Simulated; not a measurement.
# Dielectric response of PbTe (001) films

How well do thin rocksalt PbTe (001) films screen a perpendicular field?

Method: plane-wave DFT, PBEsol, built-in PAW.

**1. Set-up**

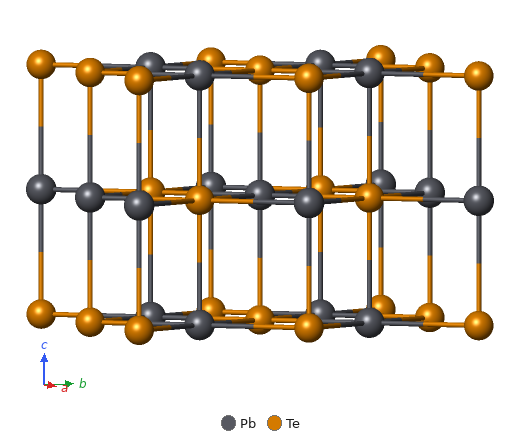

The starting structure, seen from the side, with the c axis up (lead dark grey, tellurium orange). 2×2×1 cells are drawn. Some periodic images of atoms are drawn too.

The cell holds 6 atoms: 3 Pb and 3 Te. Its edges and angles: a = 4.568 Å, b = 4.568 Å, c = 24.460 Å, α = 90.0°, β = 90.0°, γ = 90.0°. It derives from PbTe (rocksalt PbTe). Vacuum lies along c.

**2. Relaxing the film, 6 atoms, units 3**

The structure is relaxed first, because levels and dipoles at a surface follow the positions of the outer atoms.

The input, input.yaml:

```yaml
crystal:
  lattice:
    - [4.56790981, 0.0, 0.0]
    - [0.0, 4.56790981, 0.0]
    - [0.0, 0.0, 24.46]
  atoms:
    - { symbol: Pb, position: [0.5, 0.5, 0.3679476697] }
    - { symbol: Te, position: [0.0, 0.0, 0.3679476697] }
    - { symbol: Pb, position: [0.0, 0.0, 0.5] }
    - { symbol: Te, position: [0.5, 0.5, 0.5] }
    - { symbol: Pb, position: [0.5, 0.5, 0.6320523303] }
    - { symbol: Te, position: [0.0, 0.0, 0.6320523303] }
kpoints:
  mp_grid: { grid: [8, 8, 1] }
hamiltonian:
  xc: pbesol
scf:
  occupations: { method: fermi_dirac, width: 0.03 }
  convergence: { dr2_threshold: 1.0e-09 }
efield:
  axis: 3
  dipole_correction: true
  ramp_position: 0.97
  ramp_width: 0.06
relax:
  f_tol: 0.003
  max_steps: 100
output:
  write_potential: true
  write_density: true
  volumetric_format: npy
```

Run with:

```
$ dft run input.yaml --threads 4 --pin off --max-ram 12288MiB --backend cpu --events-out ev --progress --plain --runs-dir out
```

Numbers of over 12 decimals in the logs are rounded to 6 here.

Output:

```text
Engine: dft, aarch64-unknown-linux-gnu
Pseudopotentials: kind: paw
Pseudopotential: Pb, paw, valence charge 14, recommended cutoff 420 eV (normal), Pb.paw
Pseudopotential: Te, paw, valence charge 16, recommended cutoff 420 eV (normal), Te.paw
Functional definition: PBEsol
  exchange = pbesol_x
  correlation = pbesol_c
Crystal: 6 atoms, lattice volume = 510.377 Å³
Basis set: ecut = 420 eV, 10001 PW (Γ), exchange–correlation on 64×64×360 points (8 copies of the dense FFT grid, shifted against one another)
Bands: 54, of which v1, the nominal top of the filled ones, is band 45 counted from 1 (44 counted from 0)
Symmetry: 8 space group operations
k-points: 15 of 64
Non-local potential: Pb, projectors of the file, l = 0: 2, l = 1: 2, l = 2: 2, l = 3: 2
Non-local potential: Te, projectors of the file, l = 0: 2, l = 1: 2, l = 2: 2, l = 3: 2
PAW form: soft (Blöchl's): semilocal exchange-correlation on the pseudo side does not see the compensation charge
PAW frozen core: Pb, regenerated for the run's functional, and the local potential with it (the file was generated under x = pbe(κ = 0.804, μ = 0.219515), c = pbe(β = 0.066725))
PAW frozen core: Te, regenerated for the run's functional, and the local potential with it (the file was generated under x = pbe(κ = 0.804, μ = 0.219515), c = pbe(β = 0.066725))
PAW one-centre angular grid: Pb, 590 points (default); XC on 64 Gauss nodes
PAW one-centre angular grid: Te, 590 points (default); XC on 64 Gauss nodes
Initial density: superposition of atomic densities (neutral atoms: chi_scale 0, normalization atom), corrected by the library's trained network
Initial wavefunctions: pseudopotential atomic-orbital guess
Functional: x = pbesol(κ = 0.804, μ = 0.123457), c = pbesol(β = 0.046)
SCF iter   1: F=—  HF=-55970.799882 eV  |F-HF|=—  |Δ(HF+E_count)|=         —  Δρ=1.26e-3  dr2=1.98e-2  ethr=1.77e-3  p=0.000 e·Å  D=1.13e-14 V/Å  ΔV_dip=-0.00 eV  dr2_dipole=3.60e-7  V_vac-E_F(+/−)=4.30/4.30 eV  ⟨swp⟩=10.7  Hψ=3939  notcnv=0
efield: sawtooth ramp at fractional position 0.9700 (set: `efield.ramp_position`, or a place that a band, a saddle search or an elastic batch's reference lends), width 0.0600; the density the first Hamiltonian is built on has a dipole p = 0.000 e·Å; the dipole correction subtracts the counter field D = 1.13e-14 V/Å, which shifts the + side's vacuum level by -0.00 eV against the − side's; the planar-averaged density in the ramp window peaks in size at 3.0e-6 e/Å³
preconditioner: auto → Resta (q_TF=auto, 2.043 Å⁻¹)  ε∞=1.9  [insulator: Δε(μ)=0.770 eV  Ē_g=13.742 eV  σ=0.030 eV  W_gap=1.00  n_scr=78 (ndim 8)  ℏωp=12.7 eV  f_vac=0.570  D(μ)=0.00/eV (n_scr^D=0)  ε∞_Penn≈1.9  vacuum switching on, ρ_ref=1.4e-2 e/Å³]
SCF iter   2: F=—  HF=-55970.794272 eV  |F-HF|=—  |Δ(HF+E_count)|=   5.61e-3  Δρ=6.72e-4  dr2=3.59e-3  ethr=2.21e-5  p=0.000 e·Å  D=1.41e-4 V/Å  ΔV_dip=-0.00 eV  dr2_dipole=5.30e-6  V_vac-E_F(+/−)=4.17/4.17 eV  ⟨swp⟩=3.0  Hψ=1538  notcnv=0  defer=42
SCF iter   3: F=—  HF=-55970.794307 eV  |F-HF|=—  |Δ(HF+E_count)|=   3.57e-5  Δρ=2.69e-4  dr2=1.87e-3  ethr=3.99e-6  p=-0.001 e·Å  D=-4.43e-4 V/Å  ΔV_dip=0.01 eV  dr2_dipole=5.77e-5  V_vac-E_F(+/−)=4.16/4.15 eV  ⟨swp⟩=2.1  Hψ=1280  notcnv=0  defer=42
SCF iter   4: F=—  HF=-55970.794280 eV  |F-HF|=—  |Δ(HF+E_count)|=   2.74e-5  Δρ=1.34e-4  dr2=9.14e-4  ethr=2.08e-6  p=0.003 e·Å  D=1.20e-3 V/Å  ΔV_dip=-0.03 eV  dr2_dipole=4.19e-4  V_vac-E_F(+/−)=4.09/4.12 eV  ⟨swp⟩=2.1  Hψ=898  notcnv=0  defer=42
SCF iter   5: F=—  HF=-55970.794261 eV  |F-HF|=—  |Δ(HF+E_count)|=   1.91e-5  Δρ=1.01e-4  dr2=5.47e-4  ethr=1.02e-6  p=-0.003 e·Å  D=-9.30e-4 V/Å  ΔV_dip=0.02 eV  dr2_dipole=2.52e-4  V_vac-E_F(+/−)=4.12/4.09 eV  ⟨swp⟩=1.9  Hψ=831  notcnv=0  defer=42
SCF iter   6: F=—  HF=-55970.794228 eV  |F-HF|=—  |Δ(HF+E_count)|=   3.27e-5  Δρ=5.23e-5  dr2=1.02e-4  ethr=6.08e-7  p=-0.001 e·Å  D=-3.99e-4 V/Å  ΔV_dip=0.01 eV  dr2_dipole=4.65e-5  V_vac-E_F(+/−)=4.11/4.10 eV  ⟨swp⟩=1.1  Hψ=776  notcnv=0  defer=42
SCF iter   7: F=—  HF=-55970.794219 eV  |F-HF|=—  |Δ(HF+E_count)|=   9.38e-6  Δρ=1.59e-5  dr2=7.91e-6  ethr=1.14e-7  p=-0.000 e·Å  D=-1.06e-4 V/Å  ΔV_dip=0.00 eV  dr2_dipole=3.52e-6  V_vac-E_F(+/−)=4.10/4.10 eV  ⟨swp⟩=1.6  Hψ=786  notcnv=0  defer=42
SCF iter   8: F=—  HF=-55970.794360 eV  |F-HF|=—  |Δ(HF+E_count)|=   1.41e-4  Δρ=3.26e-6  dr2=1.63e-7  ethr=8.79e-9  p=-0.000 e·Å  D=-1.19e-5 V/Å  ΔV_dip=0.00 eV  dr2_dipole=3.79e-8  V_vac-E_F(+/−)=4.10/4.10 eV  ⟨swp⟩=2.0  Hψ=982  notcnv=0  defer=42
SCF iter   9: F=—  HF=-55970.794360 eV  |F-HF|=—  |Δ(HF+E_count)|=   2.72e-8  Δρ=8.46e-7  dr2=5.36e-9  ethr=1.81e-10  p=-0.000 e·Å  D=-3.06e-6 V/Å  ΔV_dip=0.00 eV  dr2_dipole=3.59e-10  V_vac-E_F(+/−)=4.10/4.10 eV  ⟨swp⟩=3.1  Hψ=1518  notcnv=0  defer=42
SCF iter  10: F=-55970.794360 eV  HF=-55970.794360 eV  |F-HF|=1.24e-10  |Δ(HF+E_count)|=   2.11e-9  Δρ=2.87e-7  dr2=8.05e-10  ethr=1.11e-12  p=0.000 e·Å  D=2.72e-7 V/Å  ΔV_dip=-0.00 eV  dr2_dipole=5.93e-12  V_vac-E_F(+/−)=4.10/4.10 eV  ⟨swp⟩=8.7  Hψ=4955  notcnv=0
SCF 1 converged in 10 iterations: F = -55970.794360 eV  dr2 = 8.05e-10
  greatest PAW one-centre occupation: 0.998 electrons in one spin orbital (limit 2), on the Te atom at site 5 (counted from 0), in its partial waves of l = 2
relax step   1: F+E_penalty+E_count = -55970.79435984 eV  Δ(F+E_penalty+E_count) = +0.000e0 eV  max|allowed force component| = 4.171e-1 eV/Å  Δτ_max = 0.0000 Å  (10 SCF iters, accepted)
Initial density: handed on by an earlier stage of this run
Initial wavefunctions: those handed on with the density
iter 1 solved again at ethr=4.31e-5 eV; its pass at ethr=3.10e-3 eV (dr2=3.88e-2 eV) is discarded
SCF iter   1: F=—  HF=-55970.860851 eV  |F-HF|=—  |Δ(HF+E_count)|=         —  Δρ=2.03e-3  dr2=3.82e-2  ethr=4.31e-5  p=0.000 e·Å  D=2.72e-7 V/Å  ΔV_dip=-0.00 eV  dr2_dipole=1.48e-12  V_vac-E_F(+/−)=4.01/4.01 eV  ⟨swp⟩=2.1  Hψ=3332  notcnv=0  defer=37
efield: sawtooth ramp at fractional position 0.9700 (set: `efield.ramp_position`, or a place that a band, a saddle search or an elastic batch's reference lends), width 0.0600; the density the first Hamiltonian is built on has a dipole p = 0.000 e·Å; the dipole correction subtracts the counter field D = 2.72e-7 V/Å, which shifts the + side's vacuum level by -0.00 eV against the − side's; the planar-averaged density in the ramp window peaks in size at 2.0e-6 e/Å³
[...]
SCF iter   3: F=—  HF=-55970.867512 eV  |F-HF|=—  |Δ(HF+E_count)|=   4.66e-5  Δρ=7.74e-5  dr2=1.66e-4  ethr=4.75e-7  p=0.000 e·Å  D=1.94e-6 V/Å  ΔV_dip=-0.00 eV  dr2_dipole=1.09e-9  V_vac-E_F(+/−)=4.18/4.18 eV  ⟨swp⟩=2.0  Hψ=996  notcnv=0  defer=39
SCF iter   4: F=—  HF=-55970.867501 eV  |F-HF|=—  |Δ(HF+E_count)|=   1.12e-5  Δρ=4.55e-5  dr2=5.23e-5  ethr=1.84e-7  p=-0.000 e·Å  D=-5.36e-6 V/Å  ΔV_dip=0.00 eV  dr2_dipole=8.57e-9  V_vac-E_F(+/−)=4.17/4.17 eV  ⟨swp⟩=2.0  Hψ=1221  notcnv=0  defer=39
SCF iter   5: F=—  HF=-55970.867476 eV  |F-HF|=—  |Δ(HF+E_count)|=   2.53e-5  Δρ=1.42e-5  dr2=2.05e-6  ethr=5.81e-8  p=0.000 e·Å  D=9.70e-6 V/Å  ΔV_dip=-0.00 eV  dr2_dipole=2.83e-8  V_vac-E_F(+/−)=4.17/4.17 eV  ⟨swp⟩=2.0  Hψ=870  notcnv=0  defer=39
SCF iter   6: F=—  HF=-55970.867635 eV  |F-HF|=—  |Δ(HF+E_count)|=   1.60e-4  Δρ=5.28e-6  dr2=2.87e-6  ethr=2.28e-9  p=-0.000 e·Å  D=-6.98e-5 V/Å  ΔV_dip=0.00 eV  dr2_dipole=1.46e-6  V_vac-E_F(+/−)=4.17/4.17 eV  ⟨swp⟩=2.1  Hψ=993  notcnv=0  defer=39
SCF iter   7: F=—  HF=-55970.867635 eV  |F-HF|=—  |Δ(HF+E_count)|=   2.23e-7  Δρ=1.94e-6  dr2=1.17e-7  ethr=2.28e-9  p=0.000 e·Å  D=1.29e-5 V/Å  ΔV_dip=-0.00 eV  dr2_dipole=4.85e-8  V_vac-E_F(+/−)=4.17/4.17 eV  ⟨swp⟩=1.9  Hψ=815  notcnv=0  defer=39
SCF iter   8: F=—  HF=-55970.867635 eV  |F-HF|=—  |Δ(HF+E_count)|=   1.40e-8  Δρ=6.65e-7  dr2=6.44e-9  ethr=1.30e-10  p=0.000 e·Å  D=2.67e-6 V/Å  ΔV_dip=-0.00 eV  dr2_dipole=2.10e-9  V_vac-E_F(+/−)=4.17/4.17 eV  ⟨swp⟩=2.0  Hψ=958  notcnv=0  defer=39
SCF iter   9: F=-55970.867635 eV  HF=-55970.867635 eV  |F-HF|=7.28e-11  |Δ(HF+E_count)|=   3.22e-9  Δρ=1.92e-7  dr2=2.95e-10  ethr=1.11e-12  p=0.000 e·Å  D=3.13e-7 V/Å  ΔV_dip=-0.00 eV  dr2_dipole=4.40e-11  V_vac-E_F(+/−)=4.17/4.17 eV  ⟨swp⟩=6.8  Hψ=4776  notcnv=0
SCF 3 converged in 9 iterations: F = -55970.867635 eV  dr2 = 2.95e-10
relax step   3: F+E_penalty+E_count = -55970.86763526 eV  Δ(F+E_penalty+E_count) = -8.899e-3 eV  max|allowed force component| = 2.311e-2 eV/Å  Δτ_max = 0.0483 Å  (9 SCF iters, accepted)
SCF iter   1: F=—  HF=-55970.867659 eV  |F-HF|=—  |Δ(HF+E_count)|=         —  Δρ=6.31e-5  dr2=5.66e-5  ethr=2.76e-7  p=0.000 e·Å  D=3.13e-7 V/Å  ΔV_dip=-0.00 eV  dr2_dipole=7.02e-11  V_vac-E_F(+/−)=4.17/4.17 eV  ⟨swp⟩=3.3  Hψ=1817  notcnv=0  defer=39
efield: sawtooth ramp at fractional position 0.9700 (set: `efield.ramp_position`, or a place that a band, a saddle search or an elastic batch's reference lends), width 0.0600; the density the first Hamiltonian is built on has a dipole p = 0.000 e·Å; the dipole correction subtracts the counter field D = 3.13e-7 V/Å, which shifts the + side's vacuum level by -0.00 eV against the − side's; the planar-averaged density in the ramp window peaks in size at 1.1e-6 e/Å³
preconditioner: auto → Resta (q_TF=auto, 2.043 Å⁻¹)  ε∞=1.8  [insulator: Δε(μ)=0.807 eV  Ē_g=13.816 eV  σ=0.030 eV  W_gap=1.00  n_scr=78 (ndim 8)  ℏωp=12.7 eV  f_vac=0.579  D(μ)=0.00/eV (n_scr^D=0)  ε∞_Penn≈1.8  vacuum switching on, ρ_ref=1.4e-2 e/Å³]
SCF iter   2: F=—  HF=-55970.867635 eV  |F-HF|=—  |Δ(HF+E_count)|=   2.44e-5  Δρ=4.36e-5  dr2=2.48e-5  ethr=6.29e-8  p=-0.000 e·Å  D=-1.64e-6 V/Å  ΔV_dip=0.00 eV  dr2_dipole=6.60e-10  V_vac-E_F(+/−)=4.17/4.17 eV  ⟨swp⟩=2.0  Hψ=1060  notcnv=0  defer=39
SCF iter   3: F=—  HF=-55970.867634 eV  |F-HF|=—  |Δ(HF+E_count)|=   4.40e-7  Δρ=2.37e-5  dr2=3.86e-6  ethr=2.76e-8  p=0.000 e·Å  D=2.54e-6 V/Å  ΔV_dip=-0.00 eV  dr2_dipole=2.11e-9  V_vac-E_F(+/−)=4.17/4.17 eV  ⟨swp⟩=2.0  Hψ=880  notcnv=0  defer=39
SCF iter   4: F=—  HF=-55970.867789 eV  |F-HF|=—  |Δ(HF+E_count)|=   1.54e-4  Δρ=8.38e-6  dr2=5.21e-7  ethr=4.29e-9  p=-0.000 e·Å  D=-1.37e-5 V/Å  ΔV_dip=0.00 eV  dr2_dipole=5.48e-8  V_vac-E_F(+/−)=4.17/4.17 eV  ⟨swp⟩=2.0  Hψ=946  notcnv=0  defer=39
SCF iter   5: F=—  HF=-55970.867789 eV  |F-HF|=—  |Δ(HF+E_count)|=   2.35e-7  Δρ=3.69e-6  dr2=1.52e-6  ethr=5.79e-10  p=0.000 e·Å  D=5.08e-5 V/Å  ΔV_dip=-0.00 eV  dr2_dipole=7.74e-7  V_vac-E_F(+/−)=4.17/4.17 eV  ⟨swp⟩=2.0  Hψ=957  notcnv=0  defer=39  recentre
SCF iter   6: F=—  HF=-55970.867789 eV  |F-HF|=—  |Δ(HF+E_count)|=   1.49e-7  Δρ=1.62e-6  dr2=2.35e-8  ethr=5.79e-10  p=-0.000 e·Å  D=-3.97e-6 V/Å  ΔV_dip=0.00 eV  dr2_dipole=4.21e-9  V_vac-E_F(+/−)=4.17/4.17 eV  ⟨swp⟩=1.9  Hψ=834  notcnv=0  defer=39
SCF iter   7: F=-55970.867789 eV  HF=-55970.867789 eV  |F-HF|=1.15e-9  |Δ(HF+E_count)|=   1.60e-8  Δρ=3.78e-7  dr2=6.53e-10  ethr=1.11e-12  p=-0.000 e·Å  D=-3.68e-7 V/Å  ΔV_dip=0.00 eV  dr2_dipole=1.76e-11  V_vac-E_F(+/−)=4.17/4.17 eV  ⟨swp⟩=7.1  Hψ=5511  notcnv=0
SCF 4 converged in 7 iterations: F = -55970.867789 eV  dr2 = 6.53e-10
relax step   4: F+E_penalty+E_count = -55970.86778883 eV  Δ(F+E_penalty+E_count) = -1.536e-4 eV  max|allowed force component| = 9.716e-4 eV/Å  Δτ_max = 0.0063 Å  (7 SCF iters, accepted)
NSCF: frozen V_eff on 15 k-points
the band table was solved once a step of the walk had ended and its energy, with any forces and stress, was formed, with the checks that follow a solve (4020 applications of the Hamiltonian). They found nothing against the state; the energy, forces and stress were not computed again (output.eigenvalues in the input reference)
SCF converged after 7 iterations
Free energy (F): -55970.867789 eV
Harris-Foulkes:  -55970.867789 eV  (|F-HF|=1.15e-9)
Internal energy: -55970.867789 eV  (E = F + TS)
E sigma→0 (E₀):  -55970.867789 eV
Entropy (-TS):   -0.000000 eV (-0.000 meV/atom)
Fermi energy:    1.032971 eV
Dipole field:    D = 0.000003 V/Å  (p = 0.000009 e·Å, saw-weighted, corrected)
Work function:   Φ+ = 4.1743 eV   Φ− = 4.1744 eV
Levels:          The Fermi level and band energies are counted from a zero that moves with the ramp; work functions are not
--- Per-component energies (eV) ---
  E_band       = -1669.810321
  E_kinetic    = 1405.076822
  E_local      = -64268.558607  (includes V_loc(G=0)·N_el)
  E_nonlocal   = 132.848828
  E_hartree    = 31955.711478
  E_xc         = -1027.054369
  E_vxc        = -710.135859  (∫ρ·V_xc dr)
  E_paw        = -44517.378054  (= ΣΔE_a)
  E_vpaw       = -2140.464603  (= ΣTr[D̂ρ^β])
  E_aug_tail   = -0.000442  (compensation charges beyond the density's cutoff)
  E_efield     = 0.000000  (sawtooth field / dipole correction)
  E_vefield    = 0.000000  (∫n·V_field dr)
  E_ewald      = 20347.175760
  E_core_change = 1.310795  (= ΣΔE_core)
  E_smearing   = -0.000000  (= −TS)
  E_closure    = 0.000000  (closes the sum)
  Σ components = -55970.867789   (vs F -55970.867789, Δ=0.00e0)
--- Forces (eV/Å), atoms counted from 1 ---
  atom   1  Pb    -0.00000000     0.00000000     0.00097152
  atom   2  Te     0.00000000     0.00000000     0.00002836
  atom   3  Pb    -0.00000000     0.00000000     0.00000691
  atom   4  Te     0.00000000     0.00000000    -0.00000685
  atom   5  Pb     0.00000000     0.00000000    -0.00096650
  atom   6  Te     0.00000000     0.00000000    -0.00003377
  max |Σ_I F_I| component: 3.29e-7 eV/Å
--- Band table (eV; the first three rows and the last of 15) ---
  k-point 0: bands = [... 41 lower, -0.8921, -0.8439, -0.8439, -0.1636, 2.6853, 3.1769, 3.9700, 4.7199, ... 5 higher]
  k-point 1: bands = [... 41 lower, -0.8674, -0.7305, -0.5419, -0.2575, 2.6939, 2.9682, 3.9600, 4.1206, ... 5 higher]
  k-point 2: bands = [... 41 lower, -0.6262, -0.4275, -0.4038, 0.0222, 2.4195, 2.7548, 2.7814, 3.0288, ... 5 higher]
  k-point 14: bands = [... 41 lower, -2.3705, -1.5938, -1.3110, 0.2817, 2.1753, 4.3158, 4.3519, 4.3519, ... 5 higher]
--- Relaxed structure (4 steps of the walk, 4 accepted, 0 SCFs on fresh bases) ---
  F+E_penalty+E_count = -55970.86778883 eV   max|allowed force component| = 9.716e-4 eV/Å
  atoms:
    - { symbol: Pb, position: [0.5, 0.5, 0.374197] }
    - { symbol: Te, position: [0, 0.0, 0.369830] }
    - { symbol: Pb, position: [0, 0.0, 0.500000] }
    - { symbol: Te, position: [0.5, 0.5, 0.500000] }
    - { symbol: Pb, position: [0.5, 0.5, 0.625803] }
    - { symbol: Te, position: [0, 0.0, 0.630170] }
```

The job ended after 35 s (4 threads of Arm Neoverse V1, shared host; peak memory 1.1 GiB; 2.3 min of CPU time).

The steps of the relaxation:

```
step  energy less that of the first step (eV)  largest force component (eV/Å)
   1                                   0.0000                          0.4171
   2                                  -0.0644                          0.1519
   3                                  -0.0733                          0.0231
   4                                  -0.0734                          0.0010
```

Forces are held to the 8 operations that the run works with; a distortion that breaks them can't arise in this run.

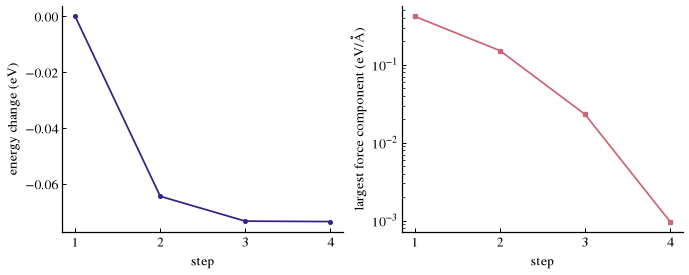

Energy and largest force along the relaxation.

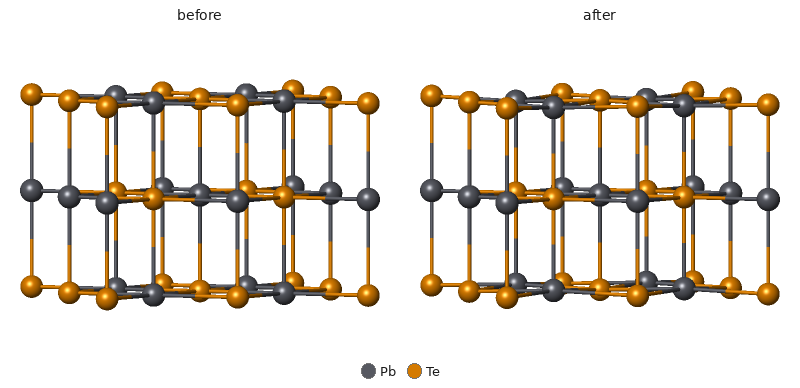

Before and after, at one scale.

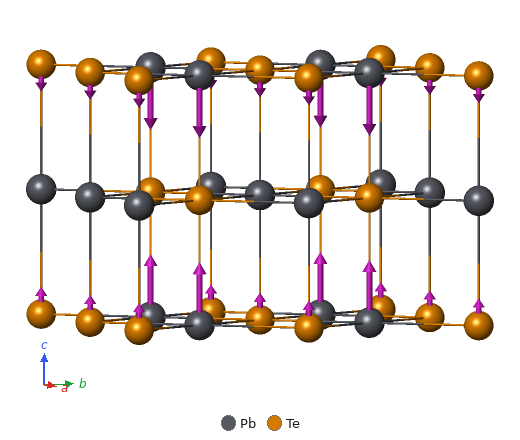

Displacements in the relaxation, exaggerated; the longest in the cell stands for 0.15 Å. 2×2×1 cells are drawn. Some periodic images of atoms are drawn too.

The atoms that moved most (Å):

```
atom     dx     dy      dz  length
 Pb5  0.000  0.000  -0.153   0.153
 Pb1  0.000  0.000   0.153   0.153
 Te2  0.000  0.000   0.046   0.046
 Te6  0.000  0.000  -0.046   0.046
```

The relaxed structure:

```cif
data_structure
_symmetry_space_group_name_H-M 'P 1'
_symmetry_Int_Tables_number 1
_cell_length_a 4.5679
_cell_length_b 4.5679
_cell_length_c 24.4600
_cell_angle_alpha 90.000
_cell_angle_beta 90.000
_cell_angle_gamma 90.000
_cell_volume 510.38
loop_
_atom_site_label
_atom_site_type_symbol
_atom_site_fract_x
_atom_site_fract_y
_atom_site_fract_z
_atom_site_occupancy
Pb1 Pb 0.50000 0.50000 0.37420 1
Te2 Te 0.00000 0.00000 0.36983 1
Pb3 Pb 0.00000 0.00000 0.50000 1
Te4 Te 0.50000 0.50000 0.50000 1
Pb5 Pb 0.50000 0.50000 0.62580 1
Te6 Te 0.00000 0.00000 0.63017 1
```

This step gave:

```
dipole along the normal : 8.92e-6 e·Å
```

Running mean over 3.23 Å of the planar mean; the ramp of the sawtooth is left out. The electron's electrostatic potential energy less the Fermi level by z:

```
z (Å)  electron's electrostatic potential energy less the Fermi level (eV)
    3                                                                 4.17
    4                                                                 4.17
    5                                                                 4.17
    6                                                                 4.04
    7                                                                 2.49
    8                                                               -0.729
    9                                                                -2.29
   10                                                                -2.69
   11                                                                -2.88
   12                                                                -2.59
   13                                                                -2.75
   14                                                                -2.84
   15                                                                -2.42
   16                                                                -1.89
   17                                                                 1.06
   18                                                                 3.72
   19                                                                 4.14
   20                                                                 4.17
   21                                                                 4.17
```

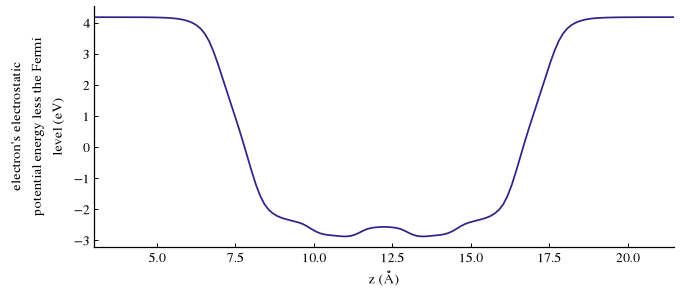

Electron's electrostatic potential energy less the Fermi level against z.

The relaxation took 4 steps and lowered the energy by 0.073 eV; the largest force on the free atoms ends at 9.7e-4 eV/Å.

The gap is 0.81 eV.

(Part 1 of 5 ends here.)

[Logs are printed without paths, hosts, clocks, repeated set-up lines and the standing remarks that a program may print on its own settings, such as how far it seeks lower states.]

[Hosts, paths, dates, database ids (printed as entryN), source tags and the programs' standing remarks are cut or masked in the printed files.]

[Maps of the electrostatic potential energy from the program leave out the sawtooth potential of an applied field or a dipole correction, so their vacuum need not be flat; planar profiles and work functions include it.]
